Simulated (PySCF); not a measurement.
No⁺: atomic calculation

System: No⁺, configuration 1s2 2s2 2p6 3s2 3p6 3d10 4s2 4p6 4d10 4f14 5s2 5p6 5d10 5f13 6s2 6p6 7s1 7p1, multiplicity 4.
Method: unrestricted PW91, cc-pVDZ-X2C, spin-free X2C-1e, Gaussian nucleus (PySCF).

### Results in brief

| quantity | value |
| --- | --- |
| outcome | converged |
| total energy | −36584.4421 hartree |
| ⟨S²⟩ | 3.750 |
| ⟨L²⟩ | 14.02 |
| SCF iterations | 8 |
| hardware | 1 CPU thread, shared host |
| CPU time | 9.6 s (integrals apart) |

### Notes

The driver held the occupations shell by shell, and empty d levels lie below the filled 7p. This is not the ground configuration of the species. ⟨L²⟩ departs from that of the intended term, so the determinant mixes terms.

### The input
```python
from pyscf import gto, scf, dft, mp, cc
import basis_set_exchange as bse
mol = gto.M(atom="No 0 0 0", charge=1, spin=3, symmetry="D2h",
            basis=gto.basis.parse(bse.get_basis("cc-pVDZ-X2C", elements=["No"], fmt="nwchem")),
            nucmod="G")
mf = dft.UKS(mol, xc="PW91,PW91").sfx2c1e()
mf.irrep_nelec = {'Ag': (13, 12), 'B1g': (3, 3), 'B2g': (3, 3), 'B3g': (3, 3), 'Au': (2, 2), 'B1u': (10, 8), 'B2u': (9, 9), 'B3u': (9, 9)}
mf.kernel()
```

The script is an equivalent of what the driver set up; the driver started from orbitals of its own, so the log can be shorter than this script's would be, and it computed the properties (radii, ⟨L²⟩, response) afterwards. It held the occupations shell by shell, which the script's counts by irreducible representation don't always enforce.

### Output (extracts)
```
damping factor = 0
level_shift factor = 0
DIIS = <class 'pyscf.scf.diis.CDIIS'>
diis_start_cycle = 1
diis_space = 10
diis_damp = 0
SCF conv_tol = 1e-09
SCF conv_tol_grad = None
number electrons alpha = 52  beta = 49
XC functionals = PW91,PW91
    J. P. Perdew. In P. Ziesche and H. Eschrig, editors, Proceedings of the 75. WE-Heraeus-Seminar and 21st Annual International Symposium on Electronic Structure of Solids, 11. Berlin, 1991. Akademie Verlag.
    J. P. Perdew, J. A. Chevary, S. H. Vosko, K. A. Jackson, M. R. Pederson, D. J. Singh, and C. Fiolhais.,  Phys. Rev. B 46, 6671 (1992)
    J. P. Perdew, J. A. Chevary, S. H. Vosko, K. A. Jackson, M. R. Pederson, D. J. Singh, and C. Fiolhais.,  Phys. Rev. B 48, 4978 (1993)
    J. P. Perdew. In P. Ziesche and H. Eschrig, editors, Proceedings of the 75. WE-Heraeus-Seminar and 21st Annual International Symposium on Electronic Structure of Solids, 11. Berlin, 1991. Akademie Verlag.
    J. P. Perdew, J. A. Chevary, S. H. Vosko, K. A. Jackson, M. R. Pederson, D. J. Singh, and C. Fiolhais.,  Phys. Rev. B 46, 6671 (1992)
    J. P. Perdew, J. A. Chevary, S. H. Vosko, K. A. Jackson, M. R. Pederson, D. J. Singh, and C. Fiolhais.,  Phys. Rev. B 48, 4978 (1993)
cycle= 1 E= -36584.4364056183  delta_E= -0.0231  |g|= 0.219  |ddm|= 0.858
cycle= 2 E= -36584.4254819213  delta_E= 0.0109  |g|= 0.37  |ddm|= 0.294
cycle= 3 E= -36584.4421410719  delta_E= -0.0167  |g|= 0.00518  |ddm|= 0.19
cycle= 4 E= -36584.4421450429  delta_E= -3.97e-06  |g|= 0.000623  |ddm|= 0.0109
cycle= 5 E= -36584.4421443703  delta_E= 6.73e-07  |g|= 0.00126  |ddm|= 0.006
cycle= 6 E= -36584.4421442293  delta_E= 1.41e-07  |g|= 0.00138  |ddm|= 0.000552
cycle= 7 E= -36584.4421451049  delta_E= -8.76e-07  |g|= 5.05e-06  |ddm|= 0.00656
cycle= 8 E= -36584.4421451049  delta_E= -7.28e-12  |g|= 1.11e-06  |ddm|= 2.28e-05
converged SCF energy = -36584.4421451049  <S^2> = 3.750104  2S+1 = 4.000052
```

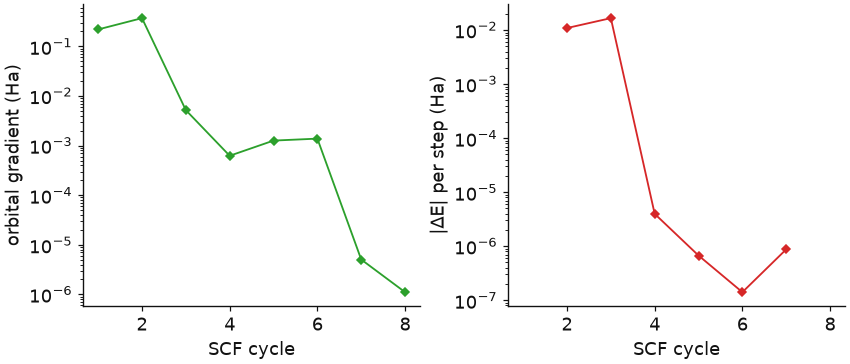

*Convergence: orbital gradient and change of the energy from step to step (the smallest changes aren't drawn) against the SCF cycle.*

The residual comes down, with one marked jump up, by a factor of about 2, at step 5. It goes from 0.22 to 1.1×10⁻⁶ in 8 steps.

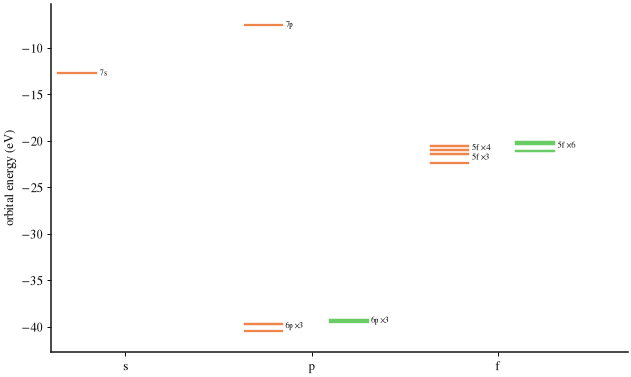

*Orbital energies of the mean field, from the top down to −40.4 eV, by angular momentum, α spin at the left of each column and β at the right; ×n counts the orbitals under one label. Empty levels that the record names by l alone aren't drawn.*

The highest filled orbital is 7p α at −7.52 eV, the lowest empty one f β at −20.4 eV.
